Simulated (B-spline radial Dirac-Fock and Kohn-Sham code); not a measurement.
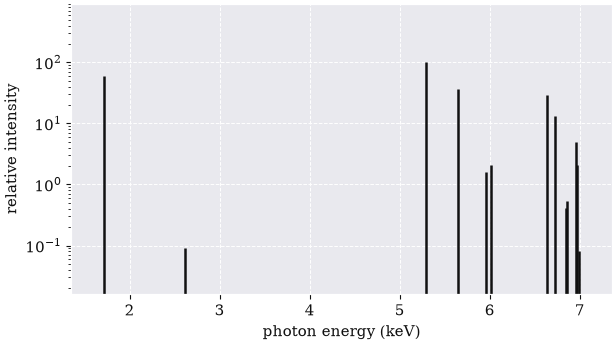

X-ray emission lines that fill an M1 (3s) hole, as sticks, on a logarithmic intensity axis. Multiplet splitting by the open shell is left out. Species: atomic Es, configuration [Rn] 5f11 7s1 7p1, which is not the ground configuration. The calculation used independent-particle rates on relativistic LDA orbitals of the hole state (multipoles to L = 3), energies from Dirac–Fock ΔSCF (a radial B-spline solver). Widths ruled by Coster–Kronig decay come out up to twice the measured ones in this model.

> How far apart are M1-N2 and M1-M3, and what is their intensity ratio?

3.58 keV apart, with M1-M3 at 0.59 of the intensity of M1-N2.

> What are the natural width, lifetime and fluorescence yield of the M1 hole?

Width 20.4 eV, lifetime 0.0323 fs, fluorescence yield 0.00899.
